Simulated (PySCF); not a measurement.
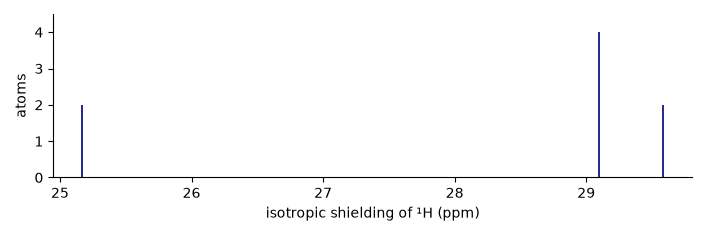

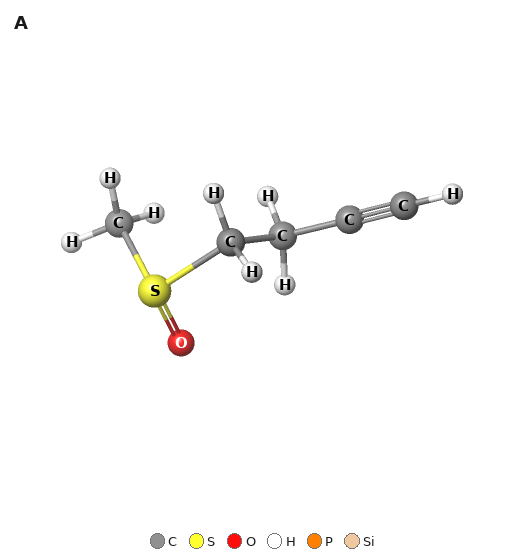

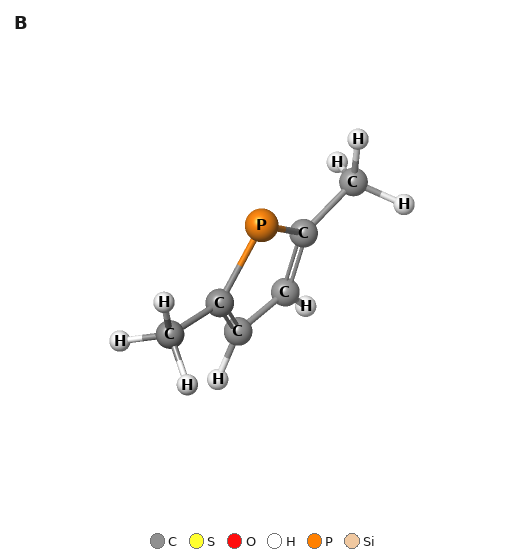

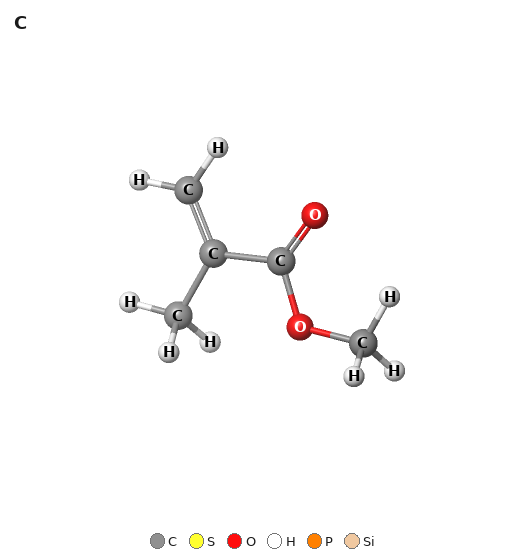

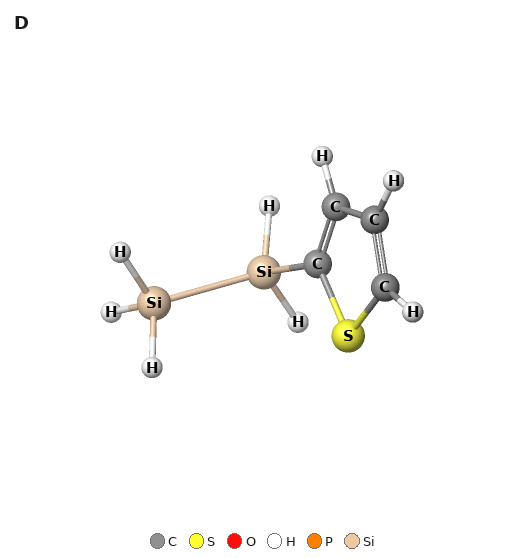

The sticks are computed shieldings of one of the molecules, for one fixed geometry (GFN2-xTB) with near-equal lines merged to their mean. Low shielding means a high chemical shift. Method: GIAO PBE0/pcSseg-1 NMR shielding, non-relativistic, gas phase (PySCF 2.14.0).

Question: Match the spectrum to a structure.

Answer: B, `Cc1ccc(C)[p-]1`. Its 8 H atoms give lines at 25.17 (2 atoms), 29.10 (4 atoms), 29.58 (2 atoms) ppm.

The geometry is semi-empirical. Around P, Si such bond lengths and angles can be off by a tenth of an ångström or more and by several degrees, and values that hang on the shape move with them.

Cost: 4 timed runs behind this (PBE0/pcSseg-1 NMR shielding; inputs of 15 atoms) took 16 to 37 s of wall time each, on one thread of Arm Neoverse N1 or Arm Neoverse V2 (where recorded). Some hosts were shared, so the times are rough.
